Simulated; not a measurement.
# States layer by layer in 2H-TiCl₂ monolayer

The density of states of 2H-TiCl₂ monolayer, projected onto the atoms of each layer (PBE-D3(BJ), 18 × 18 k-points in the plane). Symbols along the top name the layers, the dashed line is the valence edge. The brightest or darkest 1 % of values share one colour.

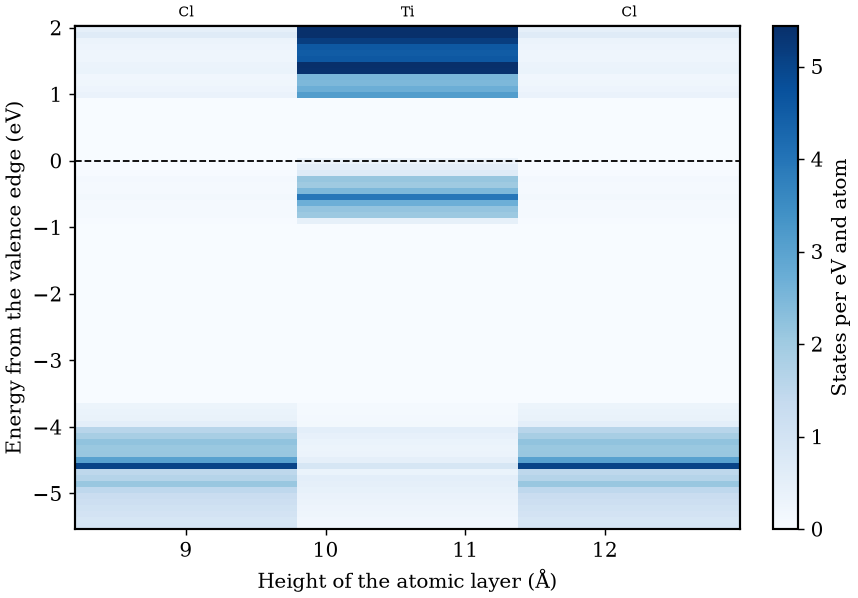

On this mesh of k-points the gap is 0.92 eV, and no layer has states in it. In the top 1 eV of the valence band the Ti layer at 10.6 Å has the most states per atom (1.63 per eV), in the lowest 1 eV of the conduction band the Ti layer at 10.6 Å (4.02). Only some of the empty bands were computed, so the map stops below the last of them and may lack states near its top. The sheet is a model: the run doesn't tell whether it can be made.

Run time: 18 s on 2 threads of Arm Neoverse N1, shared host (SCF, bands and DOS, PBE-D3(BJ), TiCl2, 3 atoms, k-mesh 18×18×1, cutoff 420 eV).
